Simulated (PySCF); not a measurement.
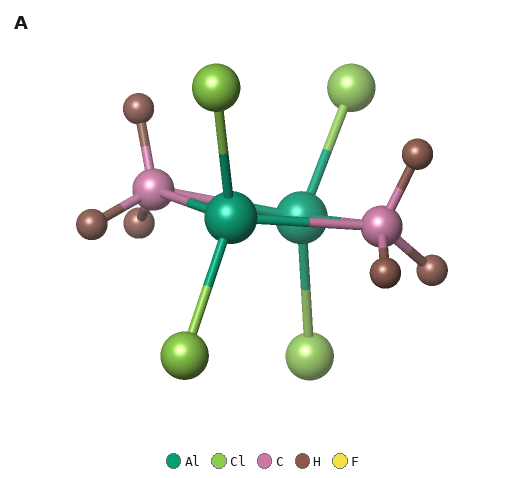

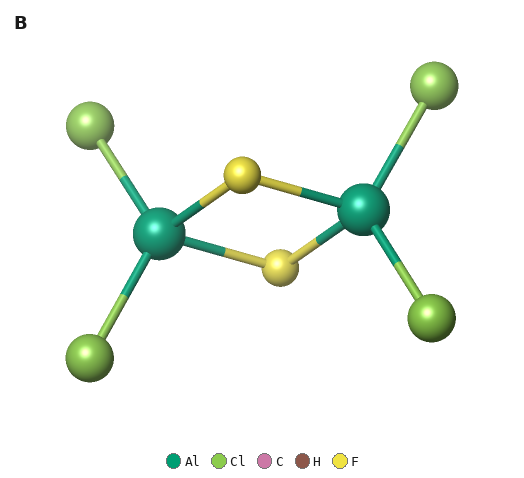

Two related species, optimised with PBE0-D3(BJ)/def2-SVP; properties computed with PySCF 2.14.0. Both: charge 0, singlet.

> Identify both.

A is (Cl2Al-mu-Me)2, B is (Cl2Al-mu-F)2.

Compare them. With B3LYP/pcSseg-1 (pcSseg-2 on Al): dipole moment (D), HOMO–LUMO gap (eV), HOMO energy (Kohn–Sham orbital) (eV). With ωB97X-D/def2-SVPD: lowest vertical singlet excitation (eV), mean static polarisability (bohr³).

| quantity | A | B |
| --- | --- | --- |
| dipole moment (D) | 0.22 | 0.02 |
| HOMO–LUMO gap (eV) | 8.54 | 8.06 |
| HOMO energy (Kohn–Sham orbital) (eV) | −8.95 | −9.44 |
| lowest vertical singlet excitation (eV) | 7.97 | 7.74 |
| mean static polarisability (bohr³) | 120.0 | 92.0 |

Each is one conformer, and no frequency run is at hand to confirm it as a minimum.

Run times: 6 timed runs behind this (inputs of 8 to 14 atoms) needed 31 s to 2.5 min of wall time each (median 95 s), on one thread of Arm Neoverse V1 or Arm Neoverse V2. The hosts were shared with other jobs.
